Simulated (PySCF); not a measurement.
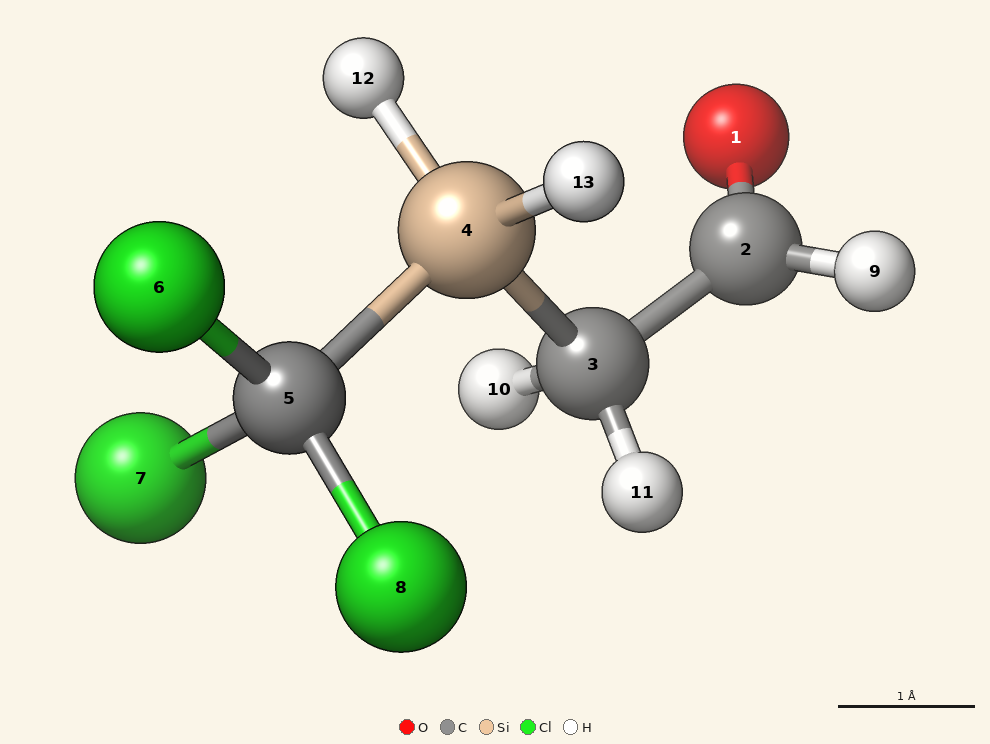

Orthographic view with a scale bar. The geometry was computed by an optimisation with GFN2-xTB. No frequency run is at hand to confirm it as a minimum.

Give an XYZ file in the frame of the picture: x to the right, y up, z towards the viewer, origin at the mean of the atomic positions.

```xyz
13
C3H5Cl3OSi
O    1.74   1.34  -2.23
C    1.81   0.51  -1.36
C    0.68  -0.33  -0.89
Si  -0.24   0.65   0.46
C   -1.55  -0.58   1.20
Cl  -2.50   0.23   2.45
Cl  -2.64  -1.17  -0.06
Cl  -0.72  -1.97   1.94
H    2.76   0.35  -0.81
H   -0.01  -0.52  -1.71
H    1.05  -1.28  -0.49
H   -1.00   1.77  -0.08
H    0.62   1.01   1.59
```

Time and hardware: the TDDFT B3LYP/def2-SVPD run behind this (13 atoms in its input) needed 90 s on one thread of Arm Neoverse N1, with a peak memory of 0.92 GiB. The host was shared, so the time is rough.
